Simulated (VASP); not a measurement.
# Geometry relaxation of TaN (part 1 of 3)

The run: geometry relaxation of TaN (P-6m2, 2 atoms in the cell). Method and program: Kohn-Sham DFT of a periodic cell, r2SCAN with rVV10, VASP PAW PBE potentials, recommended, no spin polarisation (VASP 6.6.1).

The structure was built on a prototype by a generator; it need not be a known phase. It belongs to a series of runs on one base structure; here: ladder = r2scan-rvv10.

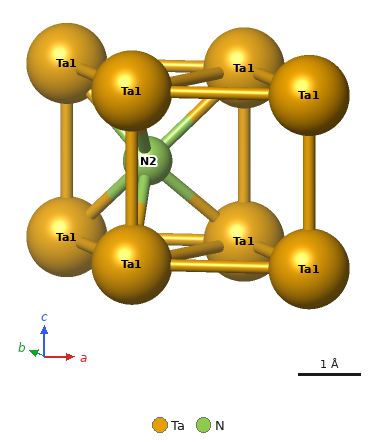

The input geometry (ball-and-stick view of the cell of the calculation, seen slightly off an axis; atoms are numbered from 1 in the order of the input). Near neighbours in the crystal (not all of them lie inside the picture): Ta has 6 N at 2.22 Å and 8 Ta at 2.87 to 2.93 Å; N has 6 Ta at 2.22 Å.

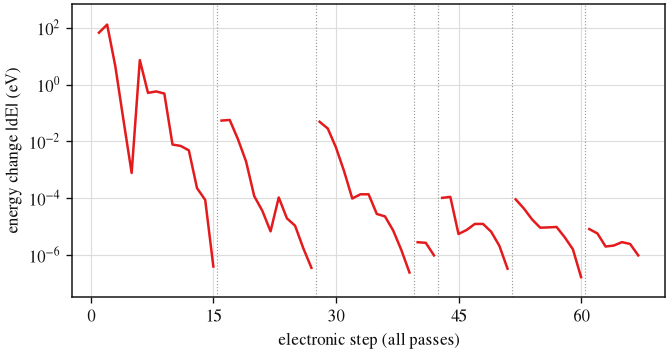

Convergence of the self-consistent field: energy change |dE| against the electronic step. Each stretch between dotted lines is the SCF of one geometry step of a relaxation. The 7 ionic steps take 3 to 15 electronic steps each. The density is held fixed in the first few steps, and dE rises again when its update begins.

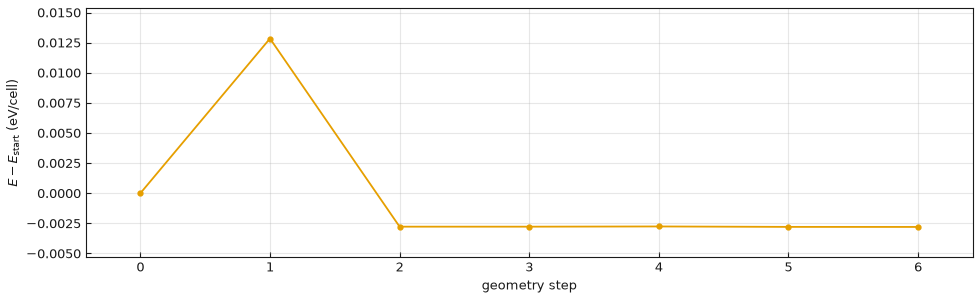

Progress of the relaxation, step by step (steps are counted from 0).

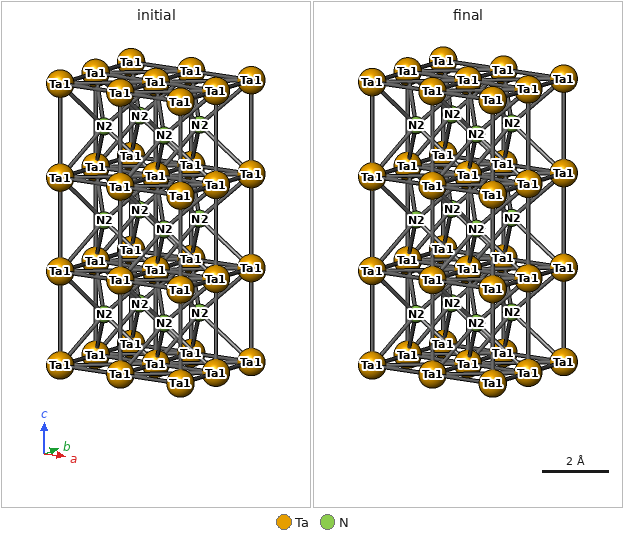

Before (left) and after (right) the relaxation, at one scale (ball-and-stick view of the cell of the calculation, repeated 2 × 2 × 3, seen slightly off an axis). After 6 geometry steps the energy has fallen by 2.8 meV per cell of the calculation. All forces vanish by symmetry, so only the cell relaxes. No atom moves by more than 0.005 Å relative to the cell. The volume changes by +1.0 %, with a = b 2.930 → 2.936 Å (+0.2 %), c 2.870 → 2.886 Å (+0.5 %). Among the contacts that change: Ta1–Ta1 2.870 → 2.886 Å, Ta1–N2 2.218 → 2.226 Å. The space group stays P-6m2 (No. 187). (Atoms are counted from 1 in the order of the input.)

The input and output of the run follow.

**INCAR**
```
PREC = Accurate ; ENCUT = 600
EDIFF = 1E-6 ; ISMEAR = 1
SIGMA = 0.1 ; LREAL = F
LASPH = T ; NELM = 120
ALGO = Normal ; ISIF = 3
LWAVE = F ; LCHARG = F
METAGGA = R2SCAN ; LMIXTAU = T
LUSE_VDW = T ; IVDW_NL = 2
BPARAM = 11.95 ; CPARAM = 0.0093
IBRION = 2 ; NSW = 60
EDIFFG = -0.005
```

**KPOINTS**
```
regular mesh
0
Gamma
  16 16 14
```

**POSCAR**
```
TaN
1.0
    2.9300000000      0.0000000000      0.0000000000
   -1.4650000000      2.5374544300      0.0000000000
    0.0000000000      0.0000000000      2.8700000000
Ta N
1 1
Direct
    0.0000000000      0.0000000000      0.0000000000
    0.3333333300      0.6666666700      0.5000000000
```

Launch command:
```bash
cat potpaw_PBE.64/Ta_pv/POTCAR potpaw_PBE.64/N/POTCAR > POTCAR
mpirun -np 1 vasp_std > vasp.out
```

**OSZICAR**
```
N       E                     dE             d eps       ncg     rms          rms(c)
DAV:   1     0.673560938897E+02    0.67356E+02   -0.10083E+04  5760   0.159E+03
DAV:   2    -0.625466682183E+02   -0.12990E+03   -0.12445E+03  6708   0.382E+02
DAV:   3    -0.670195570981E+02   -0.44729E+01   -0.44072E+01  7188   0.716E+01
DAV:   4    -0.670757054010E+02   -0.56148E-01   -0.55990E-01  6440   0.771E+00
DAV:   5    -0.670764855203E+02   -0.78012E-03   -0.77979E-03  6996   0.744E-01    0.249E+01
DAV:   6    -0.597540445487E+02    0.73224E+01   -0.71944E+00  6948   0.324E+01    0.987E+00
DAV:   7    -0.602670961934E+02   -0.51305E+00   -0.37221E-01  6420   0.729E+00    0.596E+00
DAV:   8    -0.596910446257E+02    0.57605E+00   -0.32128E-01  5796   0.814E+00    0.914E-01
DAV:   9    -0.601753106672E+02   -0.48427E+00   -0.20186E-01  5764   0.616E+00    0.795E-01
DAV:  10    -0.601675237568E+02    0.77869E-02   -0.86618E-03  7216   0.964E-01    0.454E-01
DAV:  11    -0.601605677425E+02    0.69560E-02   -0.32531E-03  5820   0.749E-01    0.345E-01
DAV:  12    -0.601654225305E+02   -0.48548E-02   -0.11525E-02  6860   0.104E+00    0.363E-02
DAV:  13    -0.601651956212E+02    0.22691E-03   -0.69616E-04  6076   0.353E-01    0.281E-02
DAV:  14    -0.601652833923E+02   -0.87771E-04   -0.22551E-05  6384   0.634E-02    0.207E-02
DAV:  15    -0.601652837886E+02   -0.39626E-06   -0.66131E-06  6724   0.302E-02
   1 F= -.60165284E+02 E0= -.60165288E+02  d E =-.601653E+02
       N       E                     dE             d eps       ncg     rms          rms(c)
DAV:   1    -0.602195598519E+02   -0.54276E-01   -0.28805E+00  5868   0.229E+01    0.314E+00
DAV:   2    -0.601624658200E+02    0.57094E-01   -0.10183E-01  5860   0.353E+00    0.131E+00
DAV:   3    -0.601502707275E+02    0.12195E-01   -0.43016E-02  6548   0.269E+00    0.285E-01
DAV:   4    -0.601522550837E+02   -0.19844E-02   -0.33434E-03  7140   0.650E-01    0.182E-01
DAV:   5    -0.601523744336E+02   -0.11935E-03   -0.17034E-03  6924   0.332E-01    0.863E-02
DAV:   6    -0.601523386419E+02    0.35792E-04   -0.37519E-04  6432   0.225E-01    0.283E-02
DAV:   7    -0.601523454708E+02   -0.68289E-05   -0.19413E-04  5908   0.187E-01    0.207E-02
DAV:   8    -0.601524522720E+02   -0.10680E-03   -0.45530E-05  5816   0.912E-02    0.856E-03
DAV:   9    -0.601524326010E+02    0.19671E-04   -0.11495E-05  5992   0.352E-02    0.261E-03
DAV:  10    -0.601524434010E+02   -0.10800E-04   -0.85952E-07  3384   0.115E-02    0.871E-04
DAV:  11    -0.601524416395E+02    0.17615E-05   -0.75663E-08  2944   0.333E-03    0.450E-04
DAV:  12    -0.601524412836E+02    0.35587E-06   -0.30700E-08  2924   0.193E-03
   2 F= -.60152441E+02 E0= -.60152446E+02  d E =0.128425E-01
       N       E                     dE             d eps       ncg     rms          rms(c)
DAV:   1    -0.602018123720E+02   -0.49371E-01   -0.14014E+00  5864   0.157E+01    0.223E+00
DAV:   2    -0.601732565923E+02    0.28556E-01   -0.49871E-02  5856   0.253E+00    0.926E-01
DAV:   3    -0.601670771552E+02    0.61794E-02   -0.21011E-02  6480   0.191E+00    0.211E-01
DAV:   4    -0.601679698626E+02   -0.89271E-03   -0.16305E-03  7088   0.470E-01    0.136E-01
DAV:   5    -0.601680678677E+02   -0.98005E-04   -0.78096E-04  6952   0.228E-01    0.605E-02
DAV:   6    -0.601679297653E+02    0.13810E-03   -0.18518E-04  6360   0.157E-01    0.211E-02
DAV:   7    -0.601680672574E+02   -0.13749E-03   -0.82223E-05  5912   0.124E-01    0.139E-02
DAV:   8    -0.601680392190E+02    0.28038E-04   -0.19109E-05  5828   0.606E-02    0.562E-03
DAV:   9    -0.601680621810E+02   -0.22962E-04   -0.49694E-06  5976   0.237E-02    0.162E-03
DAV:  10    -0.601680547966E+02    0.73844E-05   -0.40033E-07  2936   0.799E-03    0.629E-04
DAV:  11    -0.601680563110E+02   -0.15144E-05   -0.35951E-08  2904   0.240E-03    0.307E-04
DAV:  12    -0.601680565540E+02   -0.24300E-06   -0.14138E-08  2916   0.135E-03
   3 F= -.60168057E+02 E0= -.60168062E+02  d E =-.277277E-02
       N       E                     dE             d eps       ncg     rms          rms(c)
DAV:   1    -0.601680591414E+02   -0.28304E-05   -0.98894E-05  5864   0.134E-01    0.189E-02
DAV:   2    -0.601680564469E+02    0.26946E-05   -0.34951E-06  5820   0.210E-02    0.787E-03
DAV:   3    -0.601680574181E+02   -0.97119E-06   -0.13987E-06  3392   0.159E-02
   4 F= -.60168057E+02 E0= -.60168063E+02  d E =-.277363E-02
       N       E                     dE             d eps       ncg     rms          rms(c)
DAV:   1    -0.601681595243E+02   -0.10308E-03   -0.79905E-03  5772   0.939E-01    0.742E-02
DAV:   2    -0.601680477599E+02    0.11176E-03   -0.16818E-04  6564   0.141E-01    0.380E-02
DAV:   3    -0.601680422481E+02    0.55119E-05   -0.74939E-05  6956   0.916E-02    0.136E-02
DAV:   4    -0.601680345826E+02    0.76655E-05   -0.68438E-06  6932   0.304E-02    0.104E-02
DAV:   5    -0.601680470554E+02   -0.12473E-04   -0.36815E-06  6472   0.248E-02    0.390E-03
DAV:   6    -0.601680345686E+02    0.12487E-04   -0.23757E-06  6092   0.209E-02    0.102E-03
DAV:   7    -0.601680411823E+02   -0.66137E-05   -0.37165E-07  2888   0.789E-03    0.601E-04
DAV:   8    -0.601680390597E+02    0.21226E-05   -0.56648E-08  2904   0.264E-03    0.415E-04
DAV:   9    -0.601680393914E+02   -0.33174E-06   -0.45895E-09  2896   0.593E-04
   5 F= -.60168039E+02 E0= -.60168045E+02  d E =0.180266E-04
       N       E                     dE             d eps       ncg     rms          rms(c)
DAV:   1    -0.601681302594E+02   -0.91200E-04   -0.35874E-03  5772   0.629E-01    0.501E-02
DAV:   2    -0.601680866515E+02    0.43608E-04   -0.75112E-05  6580   0.943E-02    0.257E-02
DAV:   3    -0.601680686128E+02    0.18039E-04   -0.34265E-05  6960   0.616E-02    0.904E-03
DAV:   4    -0.601680778080E+02   -0.91952E-05   -0.30542E-06  6568   0.204E-02    0.683E-03
DAV:   5    -0.601680683854E+02    0.94226E-05   -0.16722E-06  5220   0.168E-02    0.257E-03
DAV:   6    -0.601680781411E+02   -0.97556E-05   -0.97519E-07  3336   0.135E-02    0.680E-04
DAV:   7    -0.601680739184E+02    0.42226E-05   -0.19865E-07  2884   0.511E-03    0.397E-04
DAV:   8    -0.601680755182E+02   -0.15997E-05   -0.28564E-08  2892   0.181E-03    0.323E-04
DAV:   9    -0.601680753510E+02    0.16722E-06   -0.48474E-09  2892   0.587E-04
   6 F= -.60168075E+02 E0= -.60168081E+02  d E =-.179329E-04
       N       E                     dE             d eps       ncg     rms          rms(c)
DAV:   1    -0.601680837550E+02   -0.82368E-05   -0.34120E-04  5772   0.194E-01    0.155E-02
DAV:   2    -0.601680779932E+02    0.57618E-05   -0.71636E-06  6580   0.291E-02    0.796E-03
DAV:   3    -0.601680799925E+02   -0.19993E-05   -0.32627E-06  6632   0.190E-02    0.277E-03
DAV:   4    -0.601680778299E+02    0.21626E-05   -0.26140E-07  2904   0.632E-03    0.192E-03
DAV:   5    -0.601680806807E+02   -0.28507E-05   -0.17206E-07  2884   0.532E-03    0.565E-04
DAV:   6    -0.601680782203E+02    0.24604E-05   -0.82060E-08  2892   0.366E-03    0.356E-04
DAV:   7    -0.601680791912E+02   -0.97089E-06   -0.18075E-08  2884   0.139E-03
   7 F= -.60168079E+02 E0= -.60168085E+02  d E =-.217731E-04
```

**Parts of OUTCAR**
```
PREC = Accurate
   ENCUT = 600
   EDIFF = 1E-6
   ISMEAR = 1
   LREAL = F
   LASPH = T
   NELM = 120
   ISIF = 3
   METAGGA = R2SCAN
   IVDW_NL = 2
   BPARAM = 11.95
   IBRION = 2
   NSW = 60
   EDIFFG = -0.005

 ion  position               nearest neighbor table
   1  0.000  0.000  0.000-   2 2.22   2 2.22   2 2.22   2 2.22   2 2.22   2 2.22
   2  0.333  0.667  0.500-   1 2.22   1 2.22   1 2.22   1 2.22   1 2.22   1 2.22

  LATTYP: Found a hexagonal cell.
 ALAT       =     2.9300000000
 C/A-ratio  =     0.9795221843

  Lattice vectors:

 A1 = (   2.9300000000,   0.0000000000,   0.0000000000)
 A2 = (  -1.4650000000,   2.5374544300,   0.0000000000)
 A3 = (   0.0000000000,   0.0000000000,   2.8700000000)

Analysis of symmetry for initial positions (statically):
=====================================================================
 Subroutine PRICEL returns:
 Original cell was already a primitive cell.

 Routine SETGRP: Setting up the symmetry group for a
 hexagonal supercell.

 Subroutine GETGRP returns: Found 12 space group operations
 (whereof 12 operations were pure point group operations)
 out of a pool of 24 trial point group operations.

The static configuration has the point symmetry D_3h.

Analysis of symmetry for dynamics (positions and initial velocities):
=====================================================================
 Subroutine PRICEL returns:
 Original cell was already a primitive cell.

 Routine SETGRP: Setting up the symmetry group for a
 hexagonal supercell.

 Subroutine GETGRP returns: Found 12 space group operations
 (whereof 12 operations were pure point group operations)
 out of a pool of 24 trial point group operations.

The dynamic configuration has the point symmetry D_3h.

 Subroutine INISYM returns: Found 12 space group operations
 (whereof 12 operations are pure point group operations),
 and found     1 'primitive' translations

----------------------------------------------------------------------------------------

                                     Primitive cell

  volume of cell :      21.3377

  direct lattice vectors                    reciprocal lattice vectors
     2.930000000  0.000000000  0.000000000     0.341296928  0.197047874  0.000000000
    -1.465000000  2.537454430  0.000000000     0.000000000  0.394095747  0.000000000
     0.000000000  0.000000000  2.870000000     0.000000000  0.000000000  0.348432056

  length of vectors
     2.930000000  2.929999997  2.870000000     0.394095747  0.394095747  0.348432056

  position of ions in fractional coordinates (direct lattice)
     0.000000000  0.000000000  0.000000000
     0.333333330  0.666666670  0.500000000

  ion indices of the primitive-cell ions
   primitive index   ion index
                 1           1
                 2           2

----------------------------------------------------------------------------------------

 KPOINTS: regular mesh

Automatic generation of k-mesh.
 Grid dimensions read from file:
 generate k-points for:   16   16   14

 Generating k-lattice:

  Cartesian coordinates                     Fractional coordinates (reciprocal lattice)
     0.021331058  0.012315492  0.000000000     0.062500000 -0.000000000  0.000000000
     0.000000000  0.024630984  0.000000000     0.000000000  0.062500000  0.000000000
     0.000000000  0.000000000  0.024888004     0.000000000  0.000000000  0.071428571

  Length of vectors
     0.024630984  0.024630984  0.024888004

  Shift w.r.t. Gamma in fractional coordinates (k-lattice)
     0.000000000  0.000000000  0.000000000

 Subroutine IBZKPT returns following result:
 ===========================================

 Found    240 irreducible k-points:

 Following reciprocal coordinates:
            Coordinates               Weight
  0.000000  0.000000  0.000000      1.000000
  0.062500 -0.000000  0.000000      6.000000
  0.125000 -0.000000  0.000000      6.000000
  0.187500  0.000000  0.000000      6.000000
  0.250000 -0.000000  0.000000      6.000000
  0.312500 -0.000000  0.000000      6.000000
  0.375000  0.000000  0.000000      6.000000
  0.437500 -0.000000  0.000000      6.000000
  0.500000 -0.000000  0.000000      3.000000
  0.062500  0.062500  0.000000      6.000000
  0.125000  0.062500  0.000000     12.000000
  0.187500  0.062500  0.000000     12.000000
  0.250000  0.062500  0.000000     12.000000
  0.312500  0.062500  0.000000     12.000000
  0.375000  0.062500  0.000000     12.000000
  0.437500  0.062500  0.000000     12.000000
  0.125000  0.125000  0.000000      6.000000
  0.187500  0.125000  0.000000     12.000000
  0.250000  0.125000  0.000000     12.000000
  0.312500  0.125000  0.000000     12.000000
  0.375000  0.125000  0.000000     12.000000
  0.437500  0.125000  0.000000      6.000000
  0.187500  0.187500  0.000000      6.000000
  0.250000  0.187500  0.000000     12.000000
 [... further k-points ...]
   k-points           NKPTS =    240   k-points in BZ     NKDIM =    240   number of bands    NBANDS=     12
   number of dos      NEDOS =    301   number of ions     NIONS =      2
   total plane-waves  NPLWV =  13824
   dimension x,y,z NGX =    24 NGY =   24 NGZ =   24
   dimension x,y,z NGXF=    48 NGYF=   48 NGZF=   48
   ions per type =               1   1
   NGX,Y,Z   is equivalent  to a cutoff of  13.62, 13.62, 13.90 a.u.
   NGXF,Y,Z  is equivalent  to a cutoff of  27.23, 27.23, 27.80 a.u.
 SYSTEM =  unknown system
   PREC   = accura    normal or accurate (medium, high low for compatibility)
   ISTART =      0    job   : 0-new  1-cont  2-samecut
   ICHARG =      2    charge: 1-file 2-atom 10-const
   ISPIN  =      1    spin polarized calculation?
   LNONCOLLINEAR =      F non collinear calculations
   LSORBIT =      F    spin-orbit coupling
   LASPH  =      T    aspherical Exc in radial PAW
   ENCUT  =  600.0 eV  44.10 Ry    6.64 a.u.   5.85  5.85  5.73*2*pi/ulx,y,z
   NELM   =    120;   NELMIN=  2; NELMDL= -5     # of ELM steps
   EDIFF  = 0.1E-05   stopping-criterion for ELM
   LREAL  =      F    real-space projection
   EDIFFG = -.5E-02   stopping-criterion for IOM
   NSW    =     60    number of steps for IOM
   IBRION =      2    ionic relax: 0-MD 1-quasi-New 2-CG
   NFREE  =      1    steps in history (QN), initial steepest desc. (CG)
   ISIF   =      3    stress and relaxation
   ISYM   =      2    0-nonsym 1-usesym 2-fastsym
   POTIM  = 0.5000    time-step for ionic-motion
   TEBEG  =    0.0;   TEEND  =   0.0 temperature during run
   PSTRESS=    0.0 pullay stress
   NELECT =      16.0000    total number of electrons
   NUPDOWN=      -1.0000    fix difference up-down
   EMIN   =  10.00;   EMAX   =-10.00  energy-range for DOS
   EFERMI =   0.00;   METHOD = LEGACY
   ISMEAR =     1;   SIGMA  =   0.10  broadening in eV -4-tet -1-fermi 0-gaus
   EFERMI_NEDOS =   21; number of points for ismear=-14 and -15
   IALGO  =     38    algorithm
   IMIX   =      4    mixing-type and parameters
     AMIX     =   0.40;   BMIX     =  1.00
     AMIX_MAG =   1.60;   BMIX_MAG =  1.00
  volume/ion in A,a.u.               =      10.67        72.00
  Fermi-wavevector in a.u.,A,eV,Ry     =   1.487301  2.810592 30.096966  2.212065
  Thomas-Fermi vector in A             =   2.600479
   LORBIT       =      0    0 simple, 1 ext, 2 COOP (PROOUT), +10 PAW based schemes
   METAGGA = R2SCAN    functional components
   LHFCALC =     F    Hartree Fock is set to
   AEXX    =    0.0000 exact exchange contribution
   IVDW_NL    =     2    kernel type
   BPARAM     =11.9500
   IVDW    =     0    specifies the selected vdW correction
   LEPSILON=     F    determine dielectric tensor
   LRPA    =     F    only Hartree local field effects (RPA)
 conjugate gradient relaxation of ions
 non-spin polarized calculation
 Methfessel and Paxton  Order N= 1 SIGMA  =   0.10
  energy-cutoff  :      600.00
  volume of cell :       21.34
 maximum number of plane-waves:       725
 NGX is ok and might be reduce to    24
   NGX = 11   NGY = 11   NGZ = 11

--------------------------------------- Ionic step        1  -------------------------------------------

 number of electron      16.0000000 magnetization

 Free energy of the ion-electron system (eV)
  ---------------------------------------------------
  ext. energy  EPLUGINS =         0.00000000
  ---------------------------------------------------
  free energy    TOTEN  =       -60.16528379 eV

  energy without entropy =      -60.16529752  energy(sigma->0) =      -60.16528837

------------------------ aborting loop because EDIFF is reached ----------------------------------------
```

The VASP run behind this (2 atoms in its input) took 9.7 min of wall time on one MPI rank of Intel Xeon Platinum 8488C (Sapphire Rapids). The host was shared with other jobs.
